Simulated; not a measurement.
**Cl$_{3}$F$_{2}$HMoO: density, localisation and related maps**

```xyz
8

O    -0.3306   -1.4634    0.5083
Mo   -0.0849    0.2882    0.0433
F     1.1293    0.5783    1.3883
F    -1.3893    0.2323   -1.2461
Cl    0.6698    2.1852   -0.9274
Cl   -1.6525    1.1363    1.4307
Cl    1.5145   -0.7300   -1.3519
H     0.1438   -2.2269    0.1549
```

Geometry: PBE0-D4/def2-TZVP; core potentials replace the inner electrons of Mo.

These are results of RKS PBE0-D4/def2-TZVPP, not measurements.

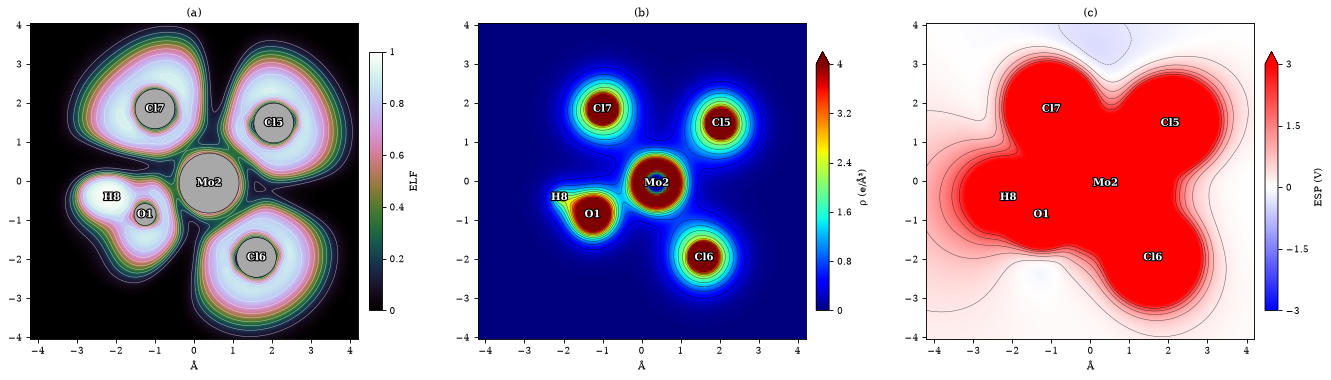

Figure 1. (a) electron localisation function; (b) electron density; (c) electrostatic potential on the plane of atoms Cl5, Mo2 and Cl7. Grey discs cover the atomic cores in the ELF map.

**What do the fields say about this system?**

Atoms in the plane: O, Mo, Cl and H. Mo–O (1.83 Å): the density is about 1.3 e/Å³ at the midpoint; the ELF peaks at about 0.85 in the valence shell of O, 0.5 Å from its nucleus, and drops to about 0.30 between the two atoms. Mo–Cl (2.26 Å): ρ at the midpoint is about 0.76 e/Å³; the ELF peaks at about 0.80 in the valence shell of Cl, 0.8 Å from its nucleus, and is about 0.40 at the midpoint. O–H (0.97 Å): ρ is about 3.9 e/Å³ halfway; the ELF climbs to about 1 towards the hydrogen, as it does in any bond to H (a covalent bond by its length). Mo–Cl (2.35 Å): ρ at the midpoint is about 0.65 e/Å³; the ELF peaks at about 0.85 in the valence shell of Cl, 0.8 Å from its nucleus, and is about 0.45 at the midpoint. In this plane, outside the dense part of the molecule, the potential is most negative (−0.4 V) near Cl7.

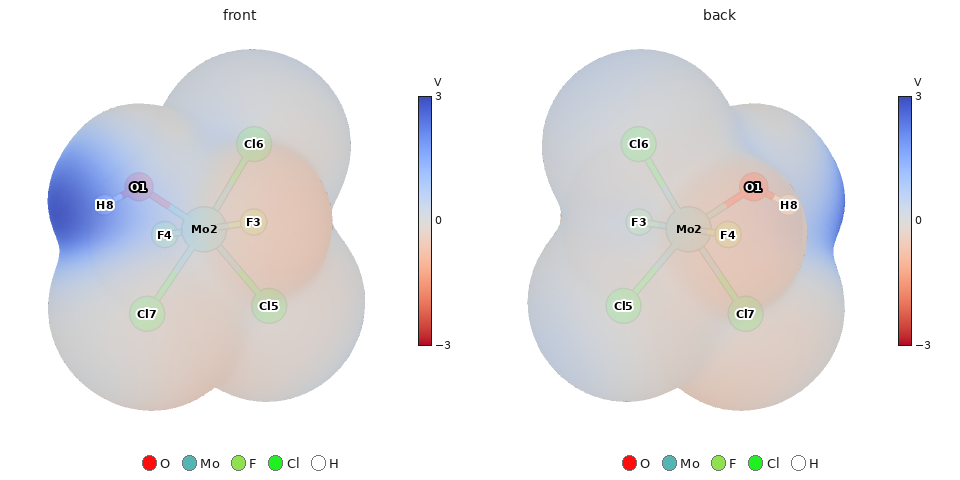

Figure 2. The molecular electrostatic potential painted on the density surface at 0.001 e/bohr³, seen from the front and from behind; red is negative and blue positive.

**Describe the electrostatic potential map.**

The most negative region (about −0.5 V, or −12 kcal/mol for a unit charge) lies over F3 and F4, the most positive (about +2.7 V, or +62 kcal/mol for a unit charge) over H8. Cl5 shows a σ-hole: about +0.3 V, or +7 kcal/mol for a unit charge at the tip opposite its bond, against about −0.1 V on its flanks.

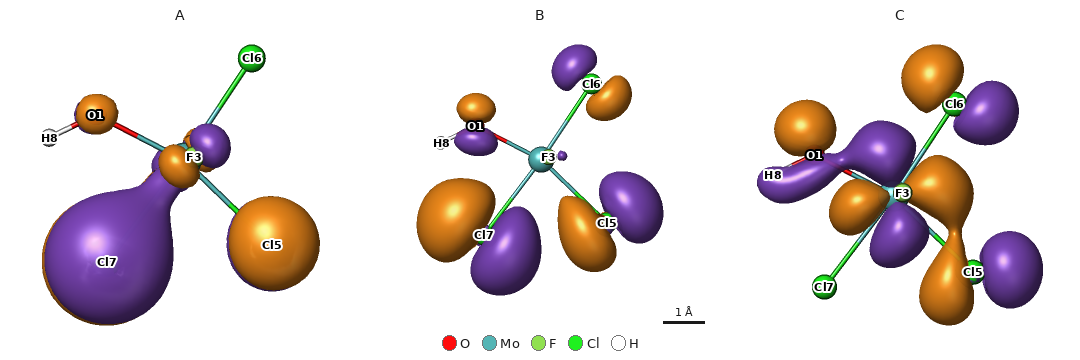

Figure 3. Three frontier orbitals at ±0.1 Å⁻³ᐟ² (orange and purple are the two phases), in no order.

**Which picture is the HOMO−1, the HOMO and the LUMO?**

A is the HOMO−1 (−9.54 eV). By Hirshfeld shares it lies mainly on Cl7 (about 70 %) and Cl5 (about 15 %); largely a lone pair of Cl7. B is the HOMO (−8.98 eV). It lies mainly on Cl7 (about 65 %) and Cl5 (about 25 %). C is the LUMO (−5.43 eV). Its weight (Hirshfeld) is mainly on Mo2 (about 55 %), Cl5 (about 15 %), Cl6 (about 15 %) and O1 (about 10 %).

**What is the HOMO–LUMO gap?**

3.55 eV between the orbital energies.

Timing: a run of the PBE0-D4/def2-TZVPP single point behind this (8 atoms in its input) took 4.1 s on 4 threads of Intel Xeon 6975P-C. Command: `dft run in.yaml --threads 4 --pin off --events-out ev --progress --plain --max-ram 11315MiB`. The host was shared with other jobs. The program was a development build.
